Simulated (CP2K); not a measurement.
# Allylamine: C 1s absorption

The C K edge of one free molecule of allylamine (C₃H₇N), computed by linear-response time-dependent DFT in CP2K (PBE with 45 % exact exchange, aug-cc-pVDZ basis) at a relaxed geometry; the core level is corrected by the GW2X method. Each line is drawn as a Gaussian of 0.5 eV full width. Dashed lines mark the ionisation thresholds.

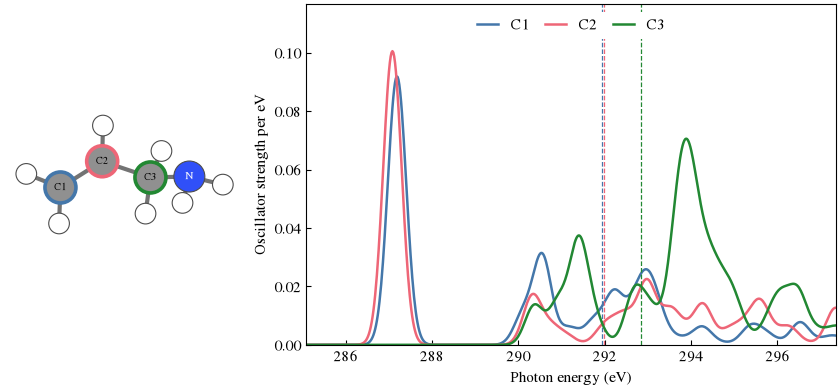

The first maxima lie at 287.1 eV for C2 (bonded to two C and H), 287.2 eV for C1 (bonded to C and two H) and 290.4 eV for C3 (bonded to C, N and two H). The level of C3 is the deepest: its ionisation energy, 292.8 eV, exceeds that of C1 by 0.9 eV. C 1s lines computed in this way lie anywhere from about right to 2.5 eV too high, depending on the molecule; vibrations are left out. Lines above the threshold stand for a continuum and depend on the basis set.

Measured cost: 22 s on 2 threads of Arm Neoverse V2, shared host (CP2K, core-level spectrum, PBEh(45%), all-electron, C3H7N, 11 atoms, basis aug-cc-pVDZ).
